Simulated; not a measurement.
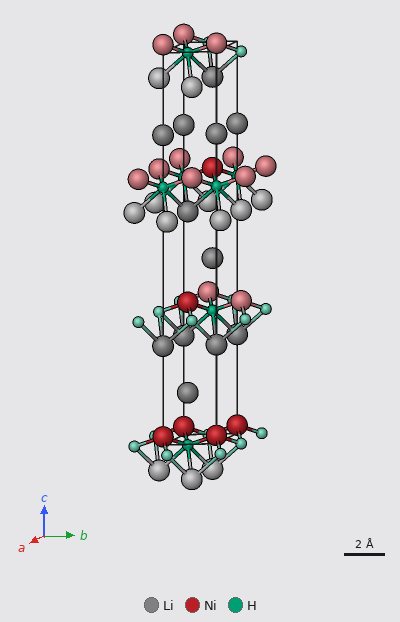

Fig. 1: The structure (ball-and-stick view of the cell 3 times as large as that of the calculation, set on its symmetry axes, seen slightly off an axis; neighbours outside the cell are drawn fainter). An atom can appear more than once, as a periodic image.

Band-structure calculation, with input and output: Li2NiH

Li2NiH (R3m, 4 atoms in the cell), computed with DFT PBE, scalar-relativistic, plane waves, PAW, no spin polarisation.

The structure was made by a generator, so it may or may not be a known phase.

Output:
```
basis.fft_grid_basis auto: the FFT boxes are laid along the combinations [[1, -1, 0], [0, 1, 0], [0, -1, 1]] of the cell's own vectors, 2.727, 6.947 and 2.727 Å long. The dense box has 20×48×20 points. Along the cell's own vectors, as sized, it would have 48×48×48, 5.76 times as many. Of the 6 symmetry operations that the crystal satisfies within crystal.symmetry.tolerance (time reversal apart; of a slab, those that keep its plane) the dense box along the cell's own vectors carries 6, and the one as laid loses 4 of those. basis.fft_grid_basis: typed keeps the cell's own vectors: state it where this run's energies or levels are differenced outside the engine with another run's, or held beside a run that keeps those vectors. Those combinations have planes normal to reciprocal vector 3, as the cell's own vectors have. Each planar average written beside output.write_density, output.write_potential has a row for each plane of the box: 20. The volumetric files lie along those combinations, not along the cell's own vectors: a cube or XSF file states them, and fields.json those of NumPy files.
scf.n_extra_bands = 10 over 13 filled bands (N_el = 25.0): the run solves 23 bands
Engine: dft, aarch64-unknown-linux-gnu
Pseudopotentials: kind: paw
Pseudopotential: Li, paw, valence charge 3, recommended cutoff 420 eV (normal), Li.paw
Pseudopotential: Ni, paw, valence charge 18, recommended cutoff 420 eV (normal), Ni.paw
Pseudopotential: H, paw, valence charge 1, recommended cutoff 420 eV (normal), H.paw
Functional definition: PBE
  parameter kappa = 0.804
  parameter beta = 0.06672455060314922
  exchange = pbe_x(kappa = kappa, mu = beta*pi^2/3)
  correlation = pbe_c(beta = beta)
Crystal: 4 atoms, lattice volume = 43.580 Å³
Basis set: ecut = 420 eV, 869 PW (Γ), FFT grids on a1−a2, a2, −a2+a3, exchange–correlation on 40×96×40 points (8 copies of the dense FFT grid, shifted against one another)
Bands: 23, of which v1, the nominal top of the filled ones, is band 13 counted from 1 (12 counted from 0)
Symmetry: 6 space group operations
Space group: R3m (ITA 160), of the structure as read, at distance tolerance 3.5e-5 Å
k-points: 580 of 5832 (time reversal used)
Non-local potential: Li, projectors of the file, l = 0: 3, l = 1: 2, l = 2: 1
Non-local potential: Ni, projectors of the file, l = 0: 3, l = 1: 2, l = 2: 3, l = 3: 1
Non-local potential: H, projectors of the file, l = 0: 2, l = 1: 1
PAW form: soft (Blöchl's): semilocal exchange-correlation on the pseudo side does not see the compensation charge
PAW one-centre angular grid: Li, 110 points (default); XC on 64 Gauss nodes
PAW one-centre angular grid: Ni, 590 points (default); XC on 64 Gauss nodes
PAW one-centre angular grid: H, 110 points (default); XC on 64 Gauss nodes
Initial density: superposition of atomic densities (neutral atoms: chi_scale 0, normalization atom), corrected by the library's trained network
Initial wavefunctions: pseudopotential atomic-orbital guess
Functional: x = pbe(κ = 0.804, μ = 0.2195149727645171), c = pbe(β = 0.06672455060314922)
SCF iter   1: F=—  HF=-6265.422354 eV  |F-HF|=—  |Δ(HF+E_count)|=         —  Δρ=1.85e-2  dr2=1.79e-1  ethr=1.77e-3  ⟨swp⟩=4.4  Hψ=50600  notcnv=0  defer=795
preconditioner: auto → none  [metal: Δε(μ)=0.002 eV  Ē_g=11.767 eV  σ=0.100 eV  W_gap=0.01  n_scr=4 (ndim 8)  ℏωp=20.3 eV  f_vac=0.000  D(μ)=1.25/eV (n_scr^D=4)  sad-step TF]
SCF iter   2: F=—  HF=-6265.417722 eV  |F-HF|=—  |Δ(HF+E_count)|=   4.63e-3  Δρ=1.41e-2  dr2=1.18e-1  ethr=7.17e-4  ⟨swp⟩=1.0  Hψ=17980  notcnv=0  defer=1052
SCF iter   3: F=—  HF=-6265.410061 eV  |F-HF|=—  |Δ(HF+E_count)|=   7.66e-3  Δρ=3.46e-3  dr2=5.07e-3  ethr=4.72e-4  ⟨swp⟩=2.0  Hψ=13504  notcnv=0  defer=1052
SCF iter   4: F=—  HF=-6265.409794 eV  |F-HF|=—  |Δ(HF+E_count)|=   2.67e-4  Δρ=1.67e-3  dr2=3.53e-3  ethr=2.03e-5  ⟨swp⟩=2.2  Hψ=17186  notcnv=0  defer=1057
SCF iter   5: F=—  HF=-6265.409072 eV  |F-HF|=—  |Δ(HF+E_count)|=   7.22e-4  Δρ=5.01e-4  dr2=2.61e-4  ethr=1.41e-5  ⟨swp⟩=1.2  Hψ=12397  notcnv=0  defer=1057
SCF iter   6: F=—  HF=-6265.409017 eV  |F-HF|=—  |Δ(HF+E_count)|=   5.47e-5  Δρ=1.34e-4  dr2=1.07e-5  ethr=1.04e-6  ⟨swp⟩=2.3  Hψ=14584  notcnv=0  defer=1057
SCF iter   7: F=—  HF=-6265.409014 eV  |F-HF|=—  |Δ(HF+E_count)|=   2.72e-6  Δρ=1.93e-5  dr2=1.56e-7  ethr=4.29e-8  ⟨swp⟩=1.6  Hψ=15447  notcnv=0  defer=1481
SCF iter   8: F=-6265.409014 eV  HF=-6265.409014 eV  |F-HF|=1.84e-9  |Δ(HF+E_count)|=   1.07e-7  Δρ=2.65e-6  dr2=2.71e-9  ethr=4.00e-10  ⟨swp⟩=11.5  Hψ=77849  notcnv=0
SCF 1 converged in 8 iterations: F = -6265.409014 eV  dr2 = 2.71e-9
  greatest PAW one-centre occupation: 1.001 electrons in one spin orbital (limit 2), on the Ni atom at site 2 (counted from 0), in its partial waves of l = 1
NSCF: frozen V_eff on 101 k-points
NSCF: frozen V_eff on 1024 k-points
SCF converged after 8 iterations
Free energy (F): -6265.409014 eV
Harris-Foulkes:  -6265.409014 eV  (|F-HF|=1.84e-9)
Internal energy: -6265.402094 eV  (E = F + TS)
E sigma→0 (E₀):  -6265.405554 eV
Entropy (-TS):   -0.006920 eV (-1.730 meV/atom)
Fermi energy:    6.214037 eV
--- Per-component energies (eV) ---
  E_band       = -647.812915
  E_kinetic    = 342.473973
  E_local      = -6805.831885  (includes V_loc(G=0)·N_el)
  E_nonlocal   = 575.142370
  E_hartree    = 2974.147351
  E_xc         = -114.847609
  E_vxc        = -148.119284  (∫ρ·V_xc dr)
  E_paw        = -1676.897897  (= ΣΔE_a)
  E_vpaw       = -559.776848  (= ΣTr[D̂ρ^β])
  E_aug_tail   = -0.000480  (compensation charges beyond the density's cutoff)
  E_ewald      = -1559.587917
  E_smearing   = -0.006920  (= −TS)
  E_closure    = 0.000000  (closes the sum)
  Σ components = -6265.409014   (vs F -6265.409014, Δ=0.00e0)
--- Forces (eV/Å), atoms counted from 1 ---
  atom   1  Li     0.00000000     0.00000000    -0.00003532
  atom   2  Li     0.00000000     0.00000000    -0.00054889
  atom   3  Ni     0.00000000    -0.00000000     0.00974971
  atom   4  H      0.00000000     0.00000000    -0.00915873
  max |Σ_I F_I| component: 6.77e-6 eV/Å
--- Stress (GPa, compression-positive) ---
        0.027369       0.000000       0.000000
       -0.000000       0.027369       0.000000
        0.000000       0.000000       0.008806
  P = ⅓ Tr σ = 0.0212 GPa (0.212 kbar)
--- Band table (eV; the first three rows and the last of 580) ---
  k-point 0: bands = ["-96.7182", "-57.1169", "-57.1069", "-57.1069", "-40.0366", "-39.7045", "-3.1292", "3.0233", "3.5453", "4.4456", "4.4456", "4.5843", "5.2522", "5.2522", "11.8016", "13.8128", "18.6782", "22.5873", "22.5873", "23.2640", "23.2640", "25.1963", "25.1963"]
  k-point 1: bands = ["-96.7180", "-57.1167", "-57.1089", "-57.1074", "-40.0353", "-39.7031", "-3.0573", "3.0650", "3.5414", "4.4184", "4.4786", "4.6211", "5.2444", "5.3017", "11.8410", "13.8494", "18.4427", "21.9423", "22.0893", "22.7747", "22.8863", "24.9510", "25.6294"]
  k-point 2: bands = ["-96.7174", "-57.1162", "-57.1143", "-57.1088", "-40.0315", "-39.6994", "-2.8451", "3.1786", "3.5396", "4.3434", "4.5746", "4.7263", "5.2224", "5.4559", "11.9556", "13.9529", "17.6787", "20.5927", "21.1626", "21.7377", "22.0484", "24.4945", "25.6900"]
  k-point 579: bands = ["-96.7182", "-57.1169", "-57.1069", "-57.1069", "-40.0366", "-39.7045", "-3.1244", "2.5899", "3.8013", "4.4456", "4.4456", "5.1764", "5.2522", "5.2522", "9.8468", "16.8883", "19.0137", "21.1704", "22.4733", "22.4733", "23.2468", "23.2468", "25.6862"]
--- Löwdin populations: 4 sites ---
  site symbol       q [e]
     0     Li      2.6874
     1     Li      2.7719
     2     Ni     17.8269
     3      H      1.3226
  spilling = 0.015648 (of n_electrons = 25.000000)
--- Bader charges: 4 sites ---
  site symbol  charge [e]  shift [e] shared [e]
     0     Li      0.8013     0.0002     0.4864
     1     Li      0.7976     0.0003     0.5555
     2     Ni     -0.5818     0.0001    -0.5818
     3      H     -0.4598     0.0007    -0.4601
  maxima off the nuclei: 2, with 0.5573 electrons
  on the straight line to a nucleus their density falls by 2.6e-3 to 7.9e-3 of itself; PAW files or a low cutoff
  can make one that falls by little (a run on other files and one at a higher cutoff tell): if they did, read the shared
  charge, to which what the maxima have on the atom's side is counted
  estimated error of the sums over rays = 7.7e-4 e
```

File bader_charges.tsv:
```
# site	symbol	x_ang	y_ang	z_ang	partial_charge_e	electrons	volume_ang3	relative_density_drop	shared_charge_e	partial_wave_shift_e
# quadrature_error_electrons = 7.7e-4
0	Li	0.0000	0.0000	5.1224	0.80127	2.19873	4.18	-	0.48640	0.00020
1	Li	0.0000	0.0000	16.0368	0.79762	2.20238	4.28	-	0.55549	0.00032
2	Ni	0.0000	0.0000	0.4255	-0.58178	28.58178	20.51	-	-0.58178	0.00013
3	H	0.0000	0.0000	13.3325	-0.45984	1.45984	5.76	-	-0.46011	0.00074
-	-	0.0000	0.0000	3.6013	-0.20645	0.20645	3.29	7.85e-3	-	-
-	-	2.7271	-1.5745	4.2550	-0.35083	0.35083	5.56	2.60e-3	-	-
```

File populations.tsv:
```
# site	symbol	l	j	q
# orbitals = lowdin
# n_electrons = 25.000000
# spilling = 0.015648
0	Li	0_1S	-	1.965084
0	Li	0_2S	-	0.722303
1	Li	0_1S	-	1.966209
1	Li	0_2S	-	0.805714
2	Ni	0_3S	-	1.994344
2	Ni	0_4S	-	0.783227
2	Ni	1_3P	-	5.997666
2	Ni	2_3D	-	9.051675
3	H	0_1S	-	1.322580
```

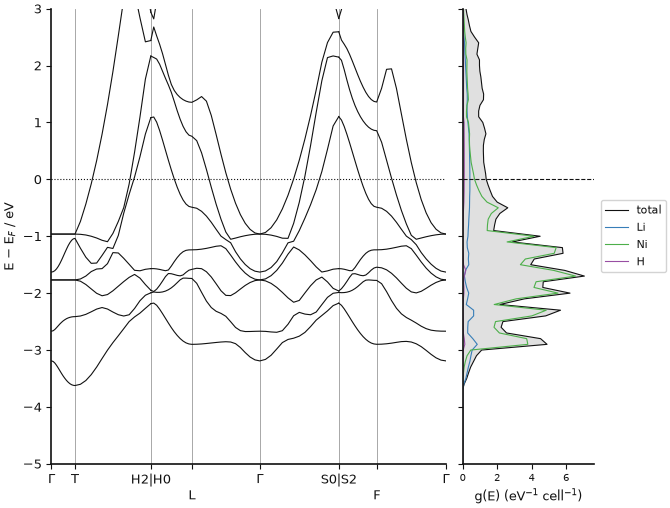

Fig. 2: Band structure along Γ–T–H2|H0–L–Γ–S0|S2–F–Γ and density of states (projected on Löwdin-orthogonalised atomic shells), with energies from the Fermi level. Bands cross the Fermi level: a metal at this level of theory.

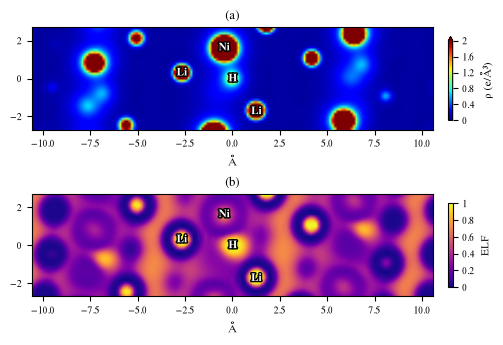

Fig. 3: (a) valence charge density (pseudo); (b) electron localisation function on the (111) plane of the conventional cell. Atoms in the plane: Li, Ni and H. Ni–H (1.69 Å): the density is about 0.83 e/Å³ at the midpoint, with its minimum of 0.54 e/Å³ about 1.0 Å from Ni; the ELF climbs to about 1 towards the hydrogen, as it does in any bond to H. Away from the nuclei the density in this plane falls to 0.06 e/Å³ at its lowest.  The strong features right at Li and Ni lie inside the PAW spheres (semicore, d or f shells) and say nothing about bonding. The fields are those of the smooth PAW valence density.

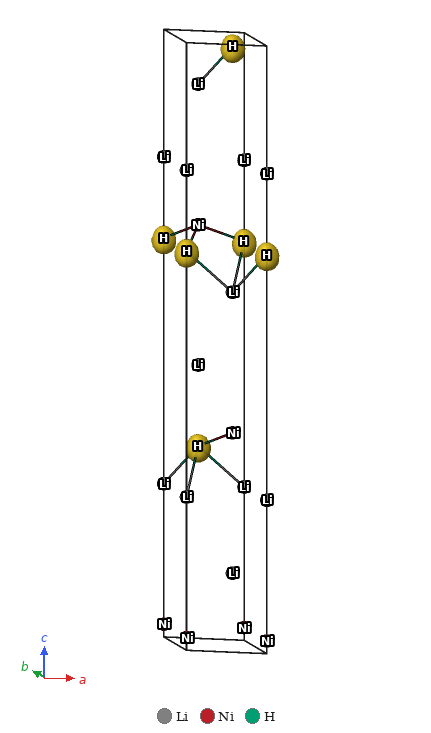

Fig. 4: Isosurface of the electron localisation function at 0.9 (yellow), seen slightly off an axis. Only the valence region is drawn (cores and ρ < 0.01 e/Å³ removed). Sticks mark near contacts. The outline is the cell set on symmetry axes. Profiles from the grid: Ni–H (1.69 Å): the ELF climbs to about 1 towards the hydrogen.

This output came from the following input.

Input:
```yaml
crystal:
  lattice:
    - [1.3635660748, 0.7872552403, 6.7662317009]
    - [-1.3635660748, 0.7872552403, 6.7662317009]
    - [0.0, -1.5745104807, 6.7662317009]
  atoms:
    - { symbol: Li, position: [0.2523531279, 0.2523531279, 0.2523531279] }
    - { symbol: Li, position: [0.7900401326, 0.7900401326, 0.7900401326] }
    - { symbol: Ni, position: [0.0209614034, 0.0209614034, 0.0209614034] }
    - { symbol: H, position: [0.6568146661, 0.6568146661, 0.6568146661] }
basis:
  ecutwfc: 420
kpoints:
  mp_grid: { grid: [18, 18, 18] }
  band_path:
    path:
      - [[0.0, 0.0, 0.0], [-0.5, -0.5, -0.5], [-0.5, -0.17569164, -0.82430836]]
      - [[-0.17569164, 0.17569164, -0.5], [0.0, 0.0, -0.5], [0.0, 0.0, 0.0], [0.0, 0.33784582, -0.33784582]]
      - [[-0.33784582, 0.0, -0.66215418], [-0.5, 0.0, -0.5], [0.0, 0.0, 0.0]]
    npoints: 14
hamiltonian:
  xc: pbe
scf:
  occupations: { method: gaussian, width: 0.1 }
  n_extra_bands: 10
output:
  forces: true
  stress: true
  eigenvalues: true
  populations: true
  dos: { projected: true, de: 0.02, nscf_kmesh: { grid: [22, 22, 22] } }
  bader: true
  write_density: true
  write_potential: true
  elf: true
  volumetric_format: npy
```

Run as:
```bash
dft run input.yaml --threads 1 --pin off --max-ram 2560MiB --backend cpu --events-out ev --progress --plain --runs-dir out
```

Summary:

```json
{"quantity": "outcome", "value": "converged"}
{"quantity": "space group (tolerance 0.01 Å)", "value": "R3m (160)"}
{"quantity": "electrons treated", "value": "25"}
{"quantity": "free energy", "value": "−6265.4090 eV"}
{"quantity": "Fermi energy", "value": "6.214 eV"}
{"quantity": "gap on the k-point mesh", "value": "none (metallic)"}
{"quantity": "pressure", "value": "0.02 GPa"}
{"quantity": "largest force (length of the vector)", "value": "0.010 eV/Å"}
{"quantity": "hardware", "value": "1 thread of Arm Neoverse N1, 16 GiB of memory available, shared host"}
{"quantity": "wall time", "value": "5.5 min"}
{"quantity": "peak memory", "value": "0.89 GiB"}
```

The run has no spin polarisation, so a magnetic state may lie lower.
